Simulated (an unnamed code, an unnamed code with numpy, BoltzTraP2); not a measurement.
## LiBeH3 (invented, perovskite type): |S| of electrons against n = N_ionised, fitted and tested on a withheld row

System: LiBeH3 (invented, perovskite type), 1 Li, 1 Be and 3 H in the cell, space group Pm-3m. Cell as run: a = 3.156, b = 3.156, c = 3.156 Å, angles 90.0, 90.0, 90.0°, 5 atoms. From the study “What limits the mobility in LiBeH3 (invented, perovskite type)”.

Method: DFT PBEsol, scalar-relativistic, plane waves, PAW (unnamed code). Settings shared by all rows: cutoff 420 eV. The relaxation-time mobilities include in-scattering, computed again from the inputs after a first pass without it. The continuum model cannot tell whether a carrier traps itself on a few atoms, as holes do in many halides and oxides. Two models stand side by side: the polaron model dresses the carrier and counts polar modes alone, while the relaxation-time model keeps the bare mass and adds acoustic and impurity scattering, so their mobilities need not agree. Hellwarth's formula also reads low where kT is well under the phonon energy, by about 3kT/2ħω. These are closed-form models on parabolic, isotropic bands, good for trends.

Parabolic valleys; elastic rates added, polar scattering with in-scattering (Rode's ladder).

Computed values, one withheld:

| n = N_ionised (cm⁻³) | \|S\| of electrons (μV/K) |
| --- | --- |
| 1.000e15 | 984 |
| 1.000e16 | 786 |
| 1.000e17 | ? |
| 1.000e18 | 400 |
| 1.000e19 | 221 |
| 1.000e20 | 52 |

**Question.** Fit the rows given and predict the |S| of electrons at n = N_ionised = 1.000e17 cm⁻³.

**Law.** For a non-degenerate semiconductor the Seebeck coefficient moves by (k/e) ln 10 = 198 μV/K for each decade of carriers, a straight line in log10 n. Only rows with |S| over 200 μV/K (a picked bound, near the onset of degeneracy) and past any maximum of |S| are used. In symbols, S = c0 + c1 log10 n, with |S| of electrons in μV/K.

**Fit.** Least squares on 4 rows: the means are 17 for log10 n and 597.75 for the value; the sums about the means are Sxx = 10 and Sxy = -1912. So c1 = Sxy/Sxx = -191.2 and c0 = 597.75 − c1 × 17 = 3848.15.

```csv
n = N_ionised (cm⁻³),log10 n,computed,fit,computed − fit
1.000e15,15,984,980.2,3.8
1.000e16,16,786,789.0,-3.0
1.000e18,18,400,406.6,-6.6
1.000e19,19,221,215.4,5.6
```

The slope is -191 μV/K a decade, 96 % of the non-degenerate 198.

**Prediction.** At n = N_ionised = 1.000e17 cm⁻³, log10 n = 17, so the law predicts 597.8 μV/K. The computed value is 590 μV/K, 7.8 below the prediction (1.3 % of it). The row lies between fitted rows, so this is an interpolation. The miss is 1.6 times the rms residual of the fit, 5.0.

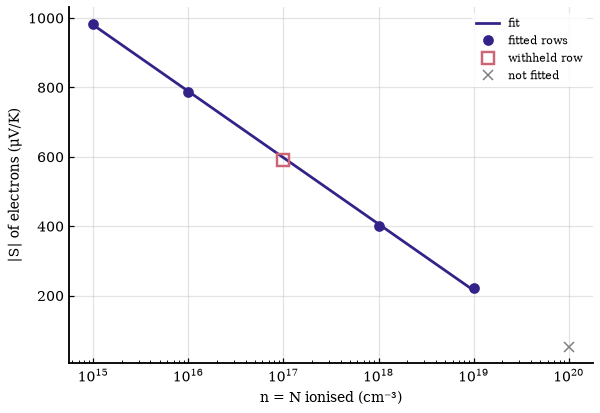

The rows, the fitted law and the withheld row.

Wall times in the study that this comes from, which may hold more runs than are used here (PBEsol, LiBeH3, 5 atoms), all on 4 threads of Intel Xeon Platinum 8259CL at 2.50GHz (Skylake/Cascade Lake), shared host:

| program | run | k-mesh | cutoff | dense mesh | runs | wall time |
| --- | --- | --- | --- | --- | --- | --- |
| unnamed code | SCF | 6×6×6 | 420 eV | – | 1 | 4.4 s |
| unnamed code | cell relaxation | 6×6×6 | 420 eV | – | 1 | 1.8 s |
| unnamed code | cell relaxation | 8×8×8 | 420 eV | – | 2 | 0.84 to 1.4 s each |
| unnamed code | SCF | 8×8×8 | 420 eV | – | 3 | 0.51 to 1.3 s each |
| unnamed code | SCF, dense-mesh levels and bands, from a saved state | 8×8×8 | 420 eV | 16×16×16 | 1 | 1.2 s |
| unnamed code | SCF and states at listed k-points, from a saved state | 8×8×8 | 420 eV | – | 1 | 0.9 s |
| BoltzTraP2 | BoltzTraP2 interpolation and integration | – | – | 16×16×16 | 1 | 9.3 s |
| unnamed code | SCF and states at listed k-points | 8×8×8 | 420 eV | – | 6 | 0.59 to 0.82 s each |
| unnamed code | DFPT phonons | 8×8×8 | 420 eV | – | 1 | 7.8 s |

[Launcher and loader lines and one remark on files are left out of these logs.]

[Logs are printed without paths, hosts, clocks, repeated set-up lines and the standing remarks that a program may print on its own settings, such as how far it seeks lower states.]

[Hosts, paths, dates, database ids (printed as entryN), source tags and the programs' standing remarks are cut or masked in the printed files.]
